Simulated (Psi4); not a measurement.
**Single-point calculation, with input and output: SnO**

The run: single-point calculation of SnO (tin(ii) oxide), SMILES [O]=[Sn]. Method and program: wB97X-3c/vDZP, RKS, core potentials vDZP (Psi4 1.11).

The geometry comes from this level: GFN2-xTB.

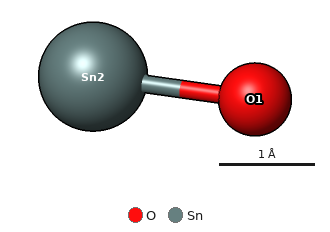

*The input geometry (ball-and-stick view, seen at a tilt; atoms are numbered from 1 in the order of the input). Sticks mark near contacts.*

Bond lengths as drawn: O–Sn 1.80 Å.

Summary

```tsv
quantity	value
outcome	converged
total energy	−19.397132 hartree
dispersion energy	−0.001323 hartree
basis functions	26
HOMO	−9.81 eV
LUMO	−0.23 eV
dipole moment	5.15 D
hardware	1 thread of Intel Xeon @ 2.50GHz (Skylake/Cascade Lake), 128 GiB of memory available, shared host
wall time	6 s
peak memory	0.23 GiB
```

Notes

Settings chosen away from the usual ones: df_scf_guess set to false; dft_radial_scheme set to multiexp; e_convergence set to 1e-05.

The input (osn.py)
```python
import psi4

psi4.set_memory('1600 MB')
psi4.set_num_threads(1)
psi4.set_output_file('run.log', False)

geom = psi4.geometry("""
0 1
O      0.00000000     0.00000000     0.00000000
Sn     0.00000000     0.00000000     3.40827224
units bohr
no_reorient
no_com
""")

psi4.set_options({
    'scf_type': 'mem_df',
    'df_scf_guess': False,
    'dft_radial_scheme': 'multiexp',
    'e_convergence': 1e-05,
})

e = psi4.energy('wb97x-3c', molecule=geom)
print('E =', round(e, 9))
for k, v in sorted(psi4.core.scalar_variables().items()):
    print(f'{k:45s} {v:18.10f}')
```

Launch command:
```bash
python osn.py
```

Log
```
:18:25:40,69 INFO     [psi4.driver.driver:534] Return energy(): -19.397131707658836

    h
    h
    h

    -----------------------------------------------------------------------

    Memory:     1.5 GiB
    Threads:    1
                ecpint, einsums, f̶o̶r̶t̶e̶, gauxc, gcp, g̶d̶m̶a̶, geometric, g̶p̶u̶_̶d̶f̶c̶c̶,
                i̶n̶t̶e̶g̶r̶a̶t̶o̶r̶x̶x̶, i̶p̶i̶, libefp, m̶d̶i̶, m̶p̶2̶d̶, m̶r̶c̶c̶, ooo,
                o̶p̶e̶n̶f̶e̶r̶m̶i̶o̶n̶p̶s̶i̶4̶, pcmsolver, p̶s̶i̶4̶f̶o̶c̶k̶c̶i̶, p̶s̶i̶x̶a̶s̶,
                p̶y̶e̶i̶n̶s̶u̶m̶s̶, r̶e̶s̶p̶, s̶i̶m̶i̶n̶t̶, s̶n̶s̶m̶p̶2̶,
                v̶2̶r̶d̶m̶_̶c̶a̶s̶s̶c̶f̶

   => Loading Basis Set <=

    Name: VDZP
    Role: ORBITAL
    Keyword: BASIS

    !!!  WARNING: ECP capability is in beta. Please check occupations closely.  !!!

   => WB97X3C: Empirical Dispersion <=

        a1 =       0.246400
        a2 =       4.737000
       alp =      16.000000
        s6 =       1.000000
        s8 =       0.000000
        s9 =       1.000000
        ga =       3.000000
        gc =       2.000000
        wf =       6.000000

         ---------------------------------------------------------
                                   SCF
                              RKS Reference
                        1 Threads,   1525 MiB Core
         ---------------------------------------------------------

  ==> Geometry <==

    Molecular point group: c2v
    Full point group: C_inf_v

    Geometry (in Bohr), charge = 0, multiplicity = 1:

       Center              X                  Y                   Z               Mass
    ------------   -----------------  -----------------  -----------------  -----------------
         O            0.000000000000     0.000000000000     0.000000000000    15.994914619570
         SN           0.000000000000     0.000000000000     3.408272240000   119.902201630000

  Running in c2v symmetry.

  Rotational constants: A = ************  B =      0.04322  C =      0.04322 [cm^-1]
  Rotational constants: A = ************  B =   1295.74404  C =   1295.74404 [MHz]
  Nuclear repulsion =    7.041691012335329

  Charge       = 0
  Multiplicity = 1
  Electrons    = 10
  Nalpha       = 5
  Nbeta        = 5

  ==> Algorithm <==

  SCF Algorithm Type is MEM_DF.
  DIIS enabled.
  MOM disabled.
  Fractional occupation disabled.
  Guess Type is SAD.
  Energy threshold   = 1.00e-05
  Density threshold  = 1.00e-06
  Integral threshold = 1.00e-12

  ==> Primary Basis <==

  Basis Set: VDZP
    Blend: VDZP
    Number of shells: 10
    Number of basis functions: 26
    Number of Cartesian functions: 28
    Spherical Harmonics?: true
    Max angular momentum: 2

  Core potential: VDZP
    Number of shells: 9
    Number of ECP primitives: 11
    Number of ECP core electrons: 48
    Max angular momentum: 4

  ==> DFT Potential <==

   => LibXC <=

    Version 7.1.2

   => Composite Functional: WB97X3C <=

    Deriv               =              1
    GGA                 =           TRUE
    Meta                =          FALSE

    Exchange Hybrid     =           TRUE
    MP2 Hybrid          =          FALSE

   => Exchange-Correlation Functionals <=

    1.0000   wB97X-V range-separated functional

   => Exact (HF) Exchange <=

    0.8330            HF,LR [omega = 0.3000]
    0.1670               HF

   => LibXC Density Thresholds  <==

    XC_HYB_GGA_XC_WB97X_V:  1.00E-14

   => Molecular Quadrature <=

    Radial Scheme          =       MULTIEXP
    Pruning Scheme         =           NONE
    Nuclear Scheme         =       TREUTLER

    Blocking Scheme        =         OCTREE
    BS radius alpha        =              1
    Pruning alpha          =              1
    Radial Points          =             75
    Spherical Points       =            302
    Total Points           =          45092
    Total Blocks           =            406
    Max Points             =            256
    Max Functions          =             26
    Weights Tolerance      =       1.00E-15

   => Loading Basis Set <=

    Name: (VDZP AUX)
    Role: JKFIT
    Keyword: DF_BASIS_SCF

  ==> Integral Setup <==

  DFHelper Memory: AOs need 0.005 GiB; user supplied 1.083 GiB.
  SCF_SUBTYPE=INCORE selected. In-core MEM_DF algorithm will be used.
  Using in-core AOs.

  ==> MemDFJK: Density-Fitted J/K Matrices <==

    J tasked:                   Yes
    K tasked:                   Yes
    wK tasked:                  Yes
    Omega:                3.000E-01
    Memory [MiB]:              1108
    Algorithm:                 Core
    Schwarz Cutoff:           1E-12
    Mask sparsity (%):       0.0000
    Fitting Condition:        1E-10

   => Auxiliary Basis Set <=

  Basis Set: (VDZP AUX)
    Blend: DEF2-UNIVERSAL-JKFIT
    Number of shells: 71
    Number of basis functions: 295
    Number of Cartesian functions: 402
    Spherical Harmonics?: true
    Max angular momentum: 5

  Cached 100.0% of DFT collocation blocks in 0.035 [GiB].

  Minimum eigenvalue in the overlap matrix is 1.4955586453E-02.
  Reciprocal condition number of the overlap matrix is 4.6747329329E-03.
    Using symmetric orthogonalization.

  ==> Pre-Iterations <==

  SCF Guess: Superposition of Atomic Densities via on-the-fly atomic UHF (no occupation information).

   -------------------------
    Irrep   Nso     Nmo
   -------------------------
     A1        12      12
     A2         2       2
     B1         6       6
     B2         6       6
   -------------------------
    Total      26      26
   -------------------------

  ==> Iterations <==

                           Total Energy        Delta E     RMS |[F,P]|

   @DF-RKS iter SAD:   -17.77004081694840   -1.77700e+01   0.00000e+00
   @DF-RKS iter   1:   -18.47710722904953   -7.07066e-01   8.37636e-02 ADIIS/DIIS
   @DF-RKS iter   2:   -12.59029157204718    5.88682e+00   1.60605e-01 ADIIS
   @DF-RKS iter   3:   -18.90172927779401   -6.31144e+00   7.03021e-02 ADIIS/DIIS
   @DF-RKS iter   4:   -19.39011242115653   -4.88383e-01   7.58062e-03 ADIIS/DIIS
   @DF-RKS iter   5:   -19.39688594379690   -6.77352e-03   8.83835e-04 ADIIS/DIIS
   @DF-RKS iter   6:   -19.39709707479532   -2.11131e-04   4.94118e-04 ADIIS/DIIS
   @DF-RKS iter   7:   -19.39712752249617   -3.04477e-05   1.55233e-04 ADIIS/DIIS
   @DF-RKS iter   8:   -19.39713160880369   -4.08631e-06   1.49691e-05 DIIS
   @DF-RKS iter   9:   -19.39713170579834   -9.69946e-08   2.63793e-06 DIIS
   @DF-RKS iter  10:   -19.39713170765884   -1.86050e-09   4.11467e-07 DIIS
  Energy and wave function converged.

  ==> Post-Iterations <==

   Electrons on quadrature grid:
      Ntotal   =   10.0000045606 ; deviation = 4.561e-06

    Orbital Energies [Eh]
    ---------------------

    Doubly Occupied:

       1A1    -0.974550     2A1    -0.516864     1B1    -0.373394
       1B2    -0.373394     3A1    -0.360415

    Virtual:

       2B1    -0.008502     2B2    -0.008502     4A1     0.083411
       3B1     0.284032     3B2     0.284032     5A1     0.311967
       1A2     0.326384     6A1     0.326384     4B1     0.413162
       4B2     0.413162     7A1     0.666180     8A1     0.742188
       5B2     0.774859     5B1     0.774859     9A1     1.548659
       2A2     1.914401    10A1     1.914418     6B2     2.041085
       6B1     2.041085    11A1     2.595870    12A1     8.232225

    Final Occupation by Irrep:
             A1    A2    B1    B2
    DOCC [     3,    0,    1,    1 ]
    NA   [     3,    0,    1,    1 ]
    NB   [     3,    0,    1,    1 ]

  @DF-RKS Final Energy:   -19.39713170765884

   => Energetics <=

    Nuclear Repulsion Energy =              7.0416910123353293
    One-Electron Energy =                 -46.1662155859869685
    Two-Electron Energy =                  22.2874708609964962
    DFT Exchange-Correlation Energy =      -2.5587553455534202
    Empirical Dispersion Energy =          -0.0013226494502726
    VV10 Nonlocal Energy =                  0.0000000000000000
    Total Energy =                        -19.3971317076588363

Computation Completed

Properties will be evaluated at   0.000000,   0.000000,   0.000000 [a0]

Properties computed using the SCF density matrix

 Multipole Moments:

 ------------------------------------------------------------------------------------
     Multipole            Electronic (a.u.)      Nuclear  (a.u.)        Total (a.u.)
 ------------------------------------------------------------------------------------

 L = 1.  Multiply by 2.5417464519 to convert [e a0] to [Debye]
 Dipole X            :          0.0000000            0.0000000            0.0000000
 Dipole Y            :          0.0000000            0.0000000            0.0000000
 Dipole Z            :        -11.6053167           13.6330890            2.0277722
 Magnitude           :                                                    2.0277722

 ------------------------------------------------------------------------------------

	total time  =          4 seconds =       0.07 minutes
```

Standard output
```
E = -19.397131708
CURRENT ENERGY                                    -19.3971317077
CURRENT REFERENCE ENERGY                          -19.3971317077
DD SOLVATION ENERGY                                 0.0000000000
DFT FUNCTIONAL TOTAL ENERGY                       -19.3958090582
DFT TOTAL ENERGY                                  -19.3971317077
DFT VV10 ENERGY                                     0.0000000000
DFT XC ENERGY                                      -2.5587553456
DISPERSION CORRECTION ENERGY                       -0.0013226495
GRID ELECTRONS ALPHA                                5.0000022803
GRID ELECTRONS BETA                                 5.0000022803
GRID ELECTRONS TOTAL                               10.0000045606
NUCLEAR REPULSION ENERGY                            7.0416910123
ONE-ELECTRON ENERGY                               -46.1662155860
PCM POLARIZATION ENERGY                             0.0000000000
PE ENERGY                                           0.0000000000
SCF ITERATION ENERGY                              -19.3971317077
SCF ITERATIONS                                     10.0000000000
SCF TOTAL ENERGY                                  -19.3971317077
TWO-ELECTRON ENERGY                                22.2874708610
WB97X3C DISPERSION CORRECTION ENERGY               -0.0013226495
XC GRID RADIAL POINTS                              75.0000000000
XC GRID SPHERICAL POINTS                          302.0000000000
XC GRID TOTAL POINTS                            45092.0000000000
```

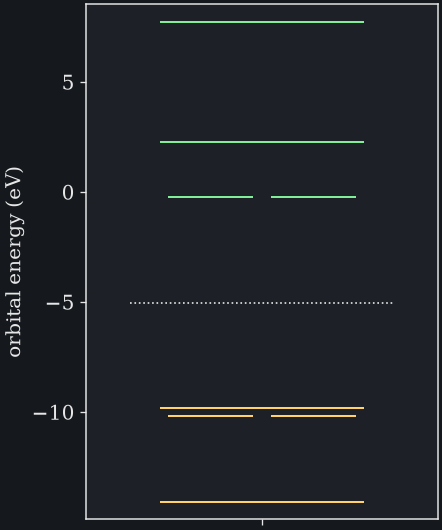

*Orbital energies near the frontier; the dotted line parts filled from empty levels, and levels within 0.02 eV of each other stand side by side.*

Highest filled −9.81 eV, lowest empty −0.23 eV, 9.58 eV apart.
